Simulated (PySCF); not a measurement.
## NMR shielding calculation of C6H12O

The run: NMR shielding calculation of C6H12O (cyclohexanol), SMILES OC1CCCCC1. Method and program: GIAO PBE0/pcSseg-1 NMR shielding, non-relativistic, gas phase (PySCF 2.14.0).

The geometry comes from this level: GFN2-xTB. Figures and captions count atoms from 1; the log counts them from 0 in places.

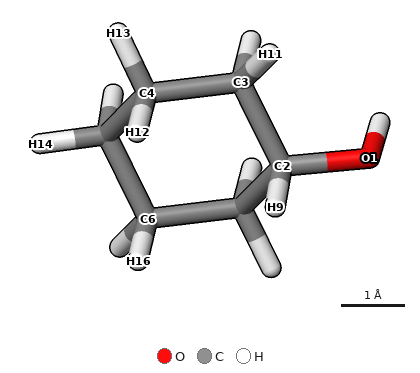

Fig. 1: The structure (stick view, seen at a tilt; atoms are numbered from 1 in the order of the input).

The input:
```
{"job": {"kind": "nmr", "xc": "PBE0", "basis": "pcSseg-1"}, "charge": 0, "multiplicity": 1}
O      2.504494     0.837175     0.145365
C      1.175428     0.443104     0.411761
C      0.159865     1.339374    -0.303295
C     -1.265511     0.925346     0.048509
C     -1.505513    -0.535829    -0.319513
C     -0.496643    -1.434789     0.389379
C      0.928940    -1.021453     0.037335
H      2.662708     0.752272    -0.802023
H      1.066675     0.563346     1.495191
H      0.309358     1.255551    -1.384142
H      0.334679     2.379052    -0.020528
H     -1.426554     1.060033     1.120314
H     -1.975511     1.564670    -0.479798
H     -2.520764    -0.827123    -0.043251
H     -1.405253    -0.658995    -1.400678
H     -0.638659    -1.356940     1.469649
H     -0.658525    -2.476140     0.103639
H      1.091845    -1.147543    -1.037557
H      1.649135    -1.651860     0.562182
```

The first line tells a small driver script what to run in PySCF; the rest is the geometry in Å.

Command:
```bash
OMP_NUM_THREADS=1 python <driver script> task.json out
```

The program's output:
```
coarse grid: 15048 points
cycle   1  E = -310.5428659419  dE =  8.197e-01  |g| = 6.678e-01  |ddm| = 3.707e+00
cycle   2  E = -310.4931346793  dE =  4.973e-02  |g| = 8.656e-01  |ddm| = 1.318e+00
cycle   3  E = -310.6348859917  dE = -1.418e-01  |g| = 6.885e-02  |ddm| = 8.019e-01
cycle   4  E = -310.6355576708  dE = -6.717e-04  |g| = 3.578e-02  |ddm| = 7.431e-02
cycle   5  E = -310.6358402170  dE = -2.825e-04  |g| = 6.510e-03  |ddm| = 3.571e-02
cycle   6  E = -310.6358492256  dE = -9.009e-06  |g| = 1.061e-03  |ddm| = 7.218e-03
final grid: 142920 points
cycle   7  E = -310.6907145353  dE = -6.251e-05  |g| = 1.106e-02  |ddm| = 3.834e-02
cycle   8  E = -310.6906895886  dE =  2.495e-05  |g| = 1.565e-02  |ddm| = 2.121e-02
cycle   9  E = -310.6907420455  dE = -5.246e-05  |g| = 1.105e-03  |ddm| = 1.278e-02
cycle  10  E = -310.6907422618  dE = -2.164e-07  |g| = 3.563e-04  |ddm| = 1.186e-03
cycle  11  E = -310.6907422860  dE = -2.418e-08  |g| = 6.407e-05  |ddm| = 3.388e-04
cycle  12  E = -310.6907422869  dE = -8.436e-10  |g| = 7.048e-06  |ddm| = 6.526e-05
```

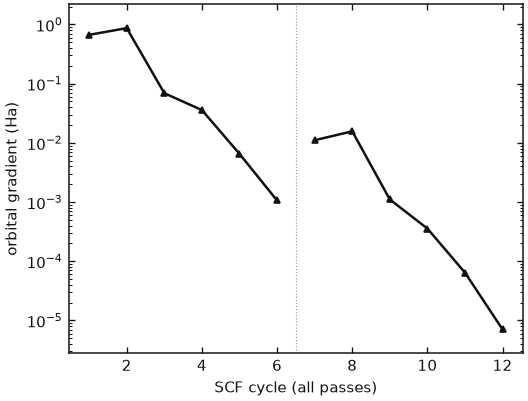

Fig. 2: Convergence of the self-consistent field: orbital gradient against the SCF cycle. The dotted line marks the change from a coarse to the final integration grid. The first 6 cycles use a coarse grid, the final grid takes over at cycle 7, and the field converges after 12 cycles in all.

```
converged SCF energy = -310.6907422869

GIAO shielding tensors (ppm)
atom      isotropic    diamagn.    paramagn.     s11        s22        s33       span
  0 O      258.134     388.483    -130.348    232.107    257.732    284.564     52.456
  1 C      111.818     244.438    -132.620     88.084     99.257    148.114     60.030
  2 C      145.007     248.091    -103.084    133.340    142.878    158.804     25.464
  3 C      157.575     247.487     -89.913    153.254    154.295    165.175     11.921
  4 C      156.983     247.302     -90.319    152.047    156.431    162.472     10.425
  5 C      157.529     247.493     -89.964    153.223    154.236    165.129     11.907
  6 C      144.962     248.104    -103.142    133.290    142.842    158.755     25.466
  7 H       31.838      32.390      -0.552     24.057     29.546     41.912     17.855
  8 H       28.358      30.912      -2.554     24.630     29.339     31.104      6.474
  9 H       30.925      31.893      -0.968     28.031     29.724     35.020      6.989
 10 H       29.531      30.276      -0.745     25.297     28.176     35.119      9.822
 11 H       30.454      30.874      -0.420     26.734     28.461     36.166      9.432
 12 H       29.902      29.675       0.226     24.736     27.844     37.125     12.389
 13 H       30.069      29.597       0.473     25.398     27.791     37.019     11.622
 14 H       30.719      30.929      -0.210     27.326     28.385     36.446      9.120
 15 H       30.449      30.872      -0.423     26.731     28.458     36.158      9.427
 16 H       29.896      29.674       0.222     24.732     27.839     37.118     12.386
 17 H       30.921      31.893      -0.971     28.025     29.722     35.016      6.991
 18 H       29.529      30.284      -0.755     25.301     28.176     35.111      9.810
```

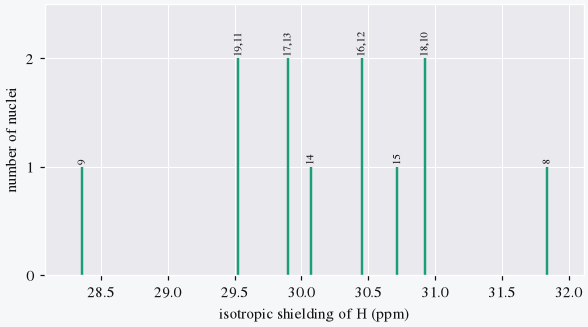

Fig. 3: Isotropic shieldings of the hydrogen nuclei in this fixed geometry, labelled by atom number; shielding grows to the right, so chemical shift grows to the left. The least shielded is H9 (28.4 ppm), the most shielded H8 (31.8 ppm).

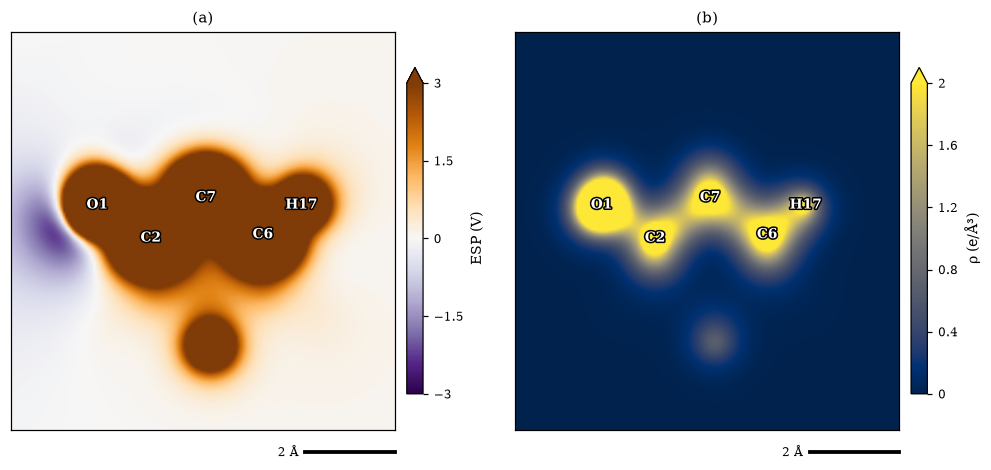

Fig. 4: (a) molecular electrostatic potential; (b) electron density on the plane of atoms C2, C7 and C6. C–O (1.41 Å): ρ at the midpoint is about 2.1 e/Å³, with its minimum of 1.8 e/Å³ about 0.5 Å from C. C–C (1.53 Å): ρ at the midpoint is about 1.7 e/Å³. C–H (1.09 Å): ρ is about 2 e/Å³ halfway.

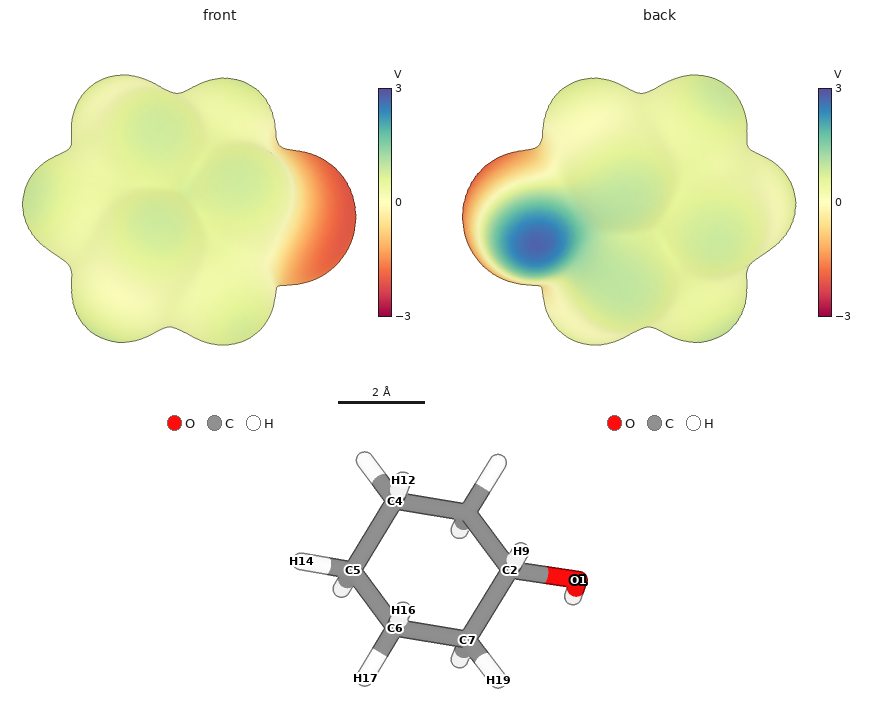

Fig. 5: The molecular electrostatic potential painted on the density surface at 0.004 e/bohr³, seen at a tilt and from behind; red is negative and blue positive. The bare structure is drawn below in the same view.

Results in brief:

- outcome: converged
- total energy: −310.690742 hartree
- HOMO: −7.44 eV
- LUMO: 1.42 eV
- dipole moment: 1.73 D
- isotropic shielding, O: 258.1 ppm
- isotropic shielding, C: 111.8 to 157.6 ppm
- isotropic shielding, H: 28.4 to 31.8 ppm
- hardware: 1 CPU thread, shared host
- wall time: 28 s
- peak memory: 0.97 GiB

Hardware used: one thread of Arm Neoverse V2. The machine was shared with other jobs.
